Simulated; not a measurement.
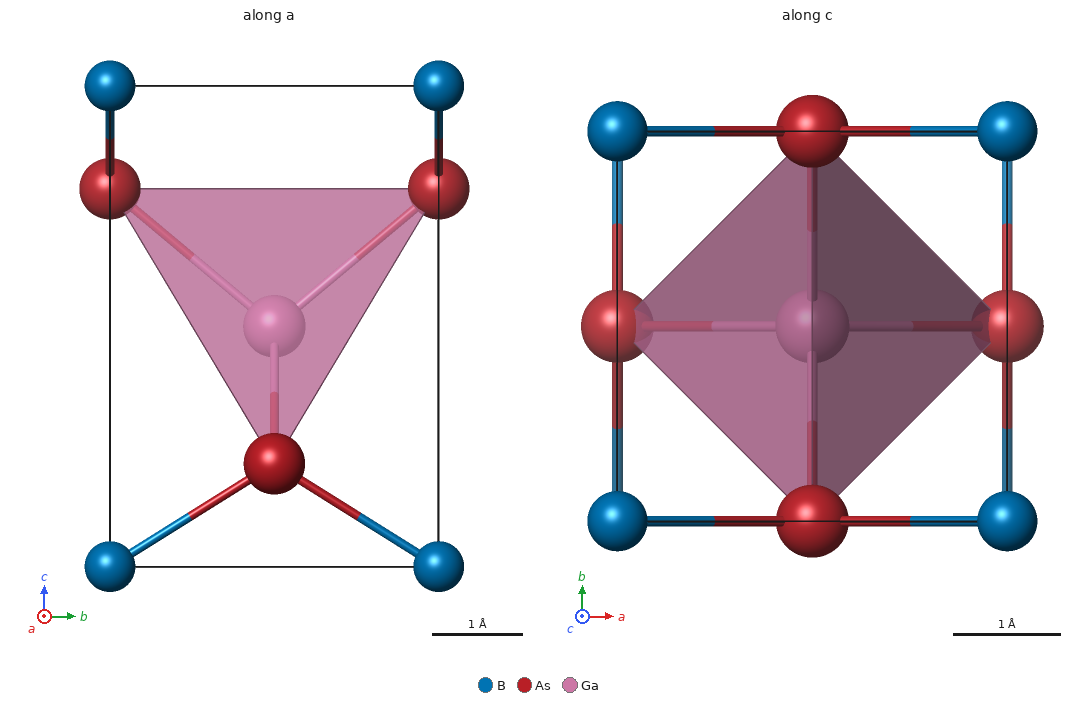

A polyhedral rendering, viewed along the a axis and along the c axis. One conventional unit cell is framed, with atoms on its boundary repeated.

GaBAs2, space group P-4m2 (No. 115), a = 3.66 Å, b = 3.66 Å, c = 5.35 Å, α = 90.00°, β = 90.00°, γ = 90.00°.

Calculation details: unnamed code, difference of finished runs, DFT, PBE0, plane waves, PAW; a cutoff energy of 420 eV.

**What is the electronic character?**

A semiconductor at this level, with a gap of 1.81 eV.

Source of the structure: a structure type filled with these elements by a generator (whether the compound takes this form wasn't checked). Earlier steps of the study may have refined or changed the cell and positions. It was run through an electronic-structure code as a DFT input.
